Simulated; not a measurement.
# C2H5FO2Si: what the fields show

```xyz
11

C     0.5459   -0.9781   -1.3246
C    -0.2095   -0.0995   -0.3894
F    -1.5298   -0.0270   -0.7835
O     0.3306    1.2382   -0.2562
Si    0.1609    0.5726    1.2546
O    -0.9739    1.1391    2.2665
H     0.5103   -0.5516   -2.3316
H     1.5879   -1.0593   -1.0148
H     0.1039   -1.9751   -1.3450
H     1.3783    0.3551    2.0501
H    -1.8392    1.3285    1.8945
```

Geometry: PBE0-D4/def2-TZVP.

The calculation used RKS PBE0-D4/def2-TZVPP.

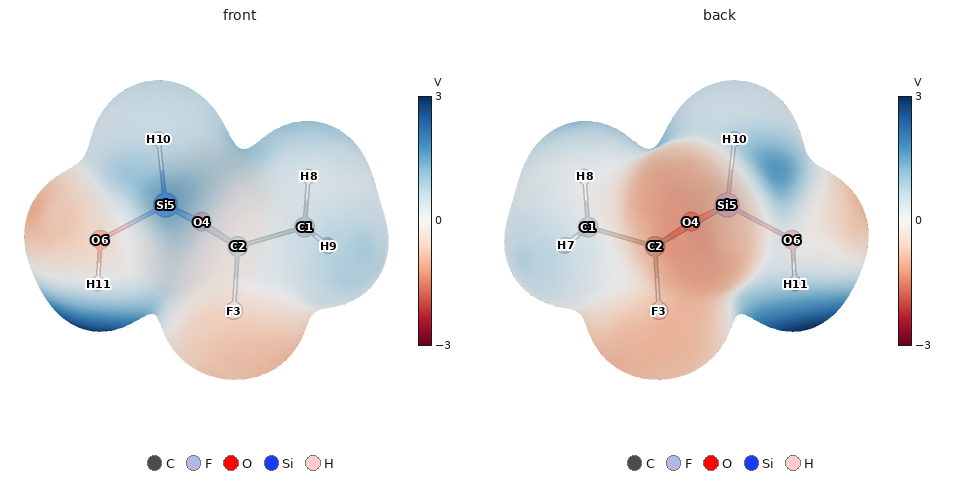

Figure 1. The molecular electrostatic potential painted on the density surface at 0.002 e/bohr³, seen from the front and from behind; red is negative and blue positive.

**Describe the electrostatic potential map.**

The most negative region (about −1.4 V, or −32 kcal/mol for a unit charge) lies over O4, the most positive (about +2.9 V, or +67 kcal/mol for a unit charge) over H11. O4 is a likely acceptor of a hydrogen bond.

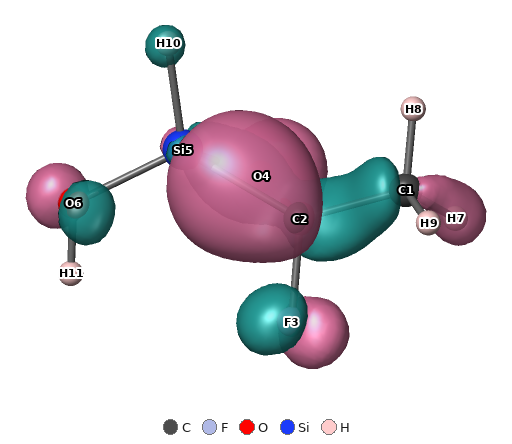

Figure 2. The HOMO at ±0.15 Å⁻³ᐟ² (teal and pink are the two phases), seen across its widest extent.

**Where does this orbital lie, and at what energy?**

It lies mainly on C2 (about 30 %), O4 (about 25 %), Si5 (about 20 %) and F3 (about 10 %). Its energy is −7.35 eV.

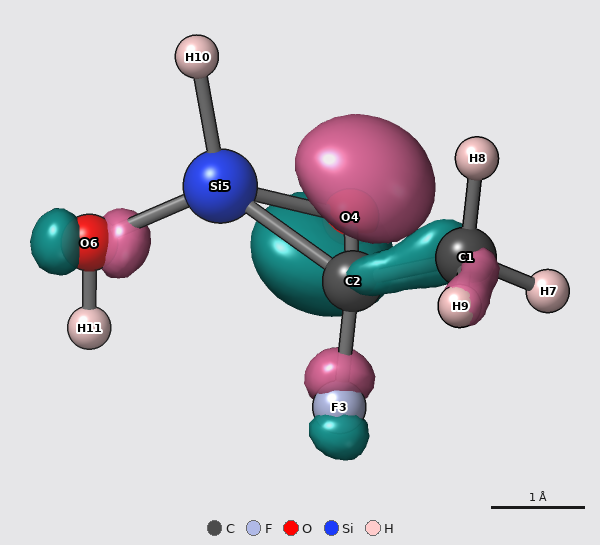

Figure 3. The HOMO−1 at ±0.2 Å⁻³ᐟ² (teal and pink are the two phases), seen at a tilt.

**Where does this orbital lie, and at what energy?**

By Hirshfeld shares it lies mainly on O4 (about 60 %), C2 (about 5 %) and O6 (about 5 %). Its energy is −9.18 eV.

Run time: the PBE0-D4/def2-TZVPP single point behind this (11 atoms in its input) took 6 s of wall time on 4 threads (processor not recorded). The command was `dft run in.yaml --threads 4 --pin off --events-out ev --progress --plain --max-ram 10444MiB`. The program was a development build.
